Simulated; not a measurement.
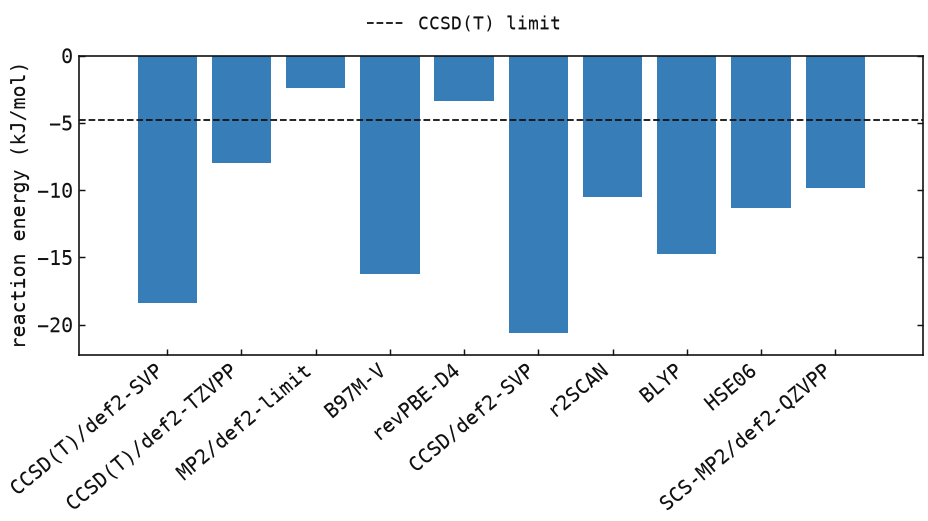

Electronic reaction energy of CH₄ClGaSe (C[Se][GaH][Cl]) + HCl (Cl) → GaHCl₂ ([Cl][GaH][Cl]) + CH₄Se (C[SeH]) (SMILES in brackets) at several levels (functionals in def2-TZVPP unless a basis is named), isolated molecules at PBE0-D4 triple-zeta geometries, minima by their frequencies, no zero-point or thermal terms. The line is frozen-core CCSD(T) at the basis limit (MP2 extrapolated from triple and quadruple zeta, plus CCSD(T) less MP2 in a smaller set). No dispersion term is added to r2SCAN, BLYP and HSE06. The distance of CCSD(T)/def2-SVP, CCSD(T)/def2-TZVPP, CCSD/def2-SVP and SCS-MP2/def2-QZVPP to the limit includes basis error.

> What range do the values span, the line included?

From −20.6 kJ/mol (CCSD/def2-SVP) to −2.4 kJ/mol (MP2/def2-limit).

> Give the values.

```tsv
level	kJ/mol	less CCSD(T) limit
CCSD(T)/def2-SVP	−18.4	−13.6
CCSD(T)/def2-TZVPP	−8.0	−3.2
MP2/def2-limit	−2.4	2.4
B97M-V	−16.2	−11.4
revPBE-D4	−3.3	1.5
CCSD/def2-SVP	−20.6	−15.8
r2SCAN	−10.5	−5.7
BLYP	−14.7	−9.9
HSE06	−11.3	−6.5
SCS-MP2/def2-QZVPP	−9.8	−5.0
CCSD(T) limit	−4.8	0.0
```

Caveats: no scalar relativity up to krypton; outer-core shells are correlated without core-valence functions, which makes the correlated values less sure; one conformer of each flexible molecule.
